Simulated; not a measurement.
# Where in k electrons pass: Li(110) / one layer of Ta(110) / Li(110)

Electrons pass Li(110) / one layer of Ta(110) / Li(110) along the stacking direction (PBE). Each point is one wave vector in the plane, which is kept on the way through; one spin is counted, at 0.01 eV from the Fermi level. The mesh has 26 × 26 points. All parts share one lattice in the plane, so those that would have another are stretched or squeezed there. The atoms stand where they were built, without relaxation. Spin–orbit coupling is left out.

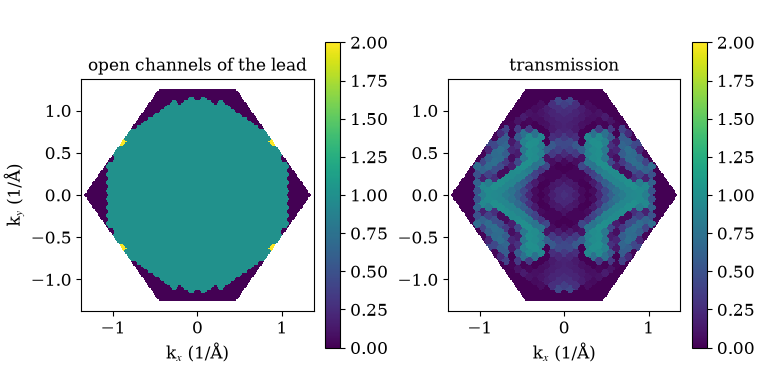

Averaged over the zone the lead offers 0.84 channels a cell and 0.35 passes, 42 %. Over 16 % of the zone the lead has no channel at this energy, so nothing can pass there.

Unless a measurement is named, the values are calculated.

Run time: 2.6 min on 4 threads of AMD EPYC 7B13 (Zen 3), shared host (SCF and transmission, PBE, Li9Ta, 10 atoms, k-mesh 13×13×1, cutoff 420 eV).
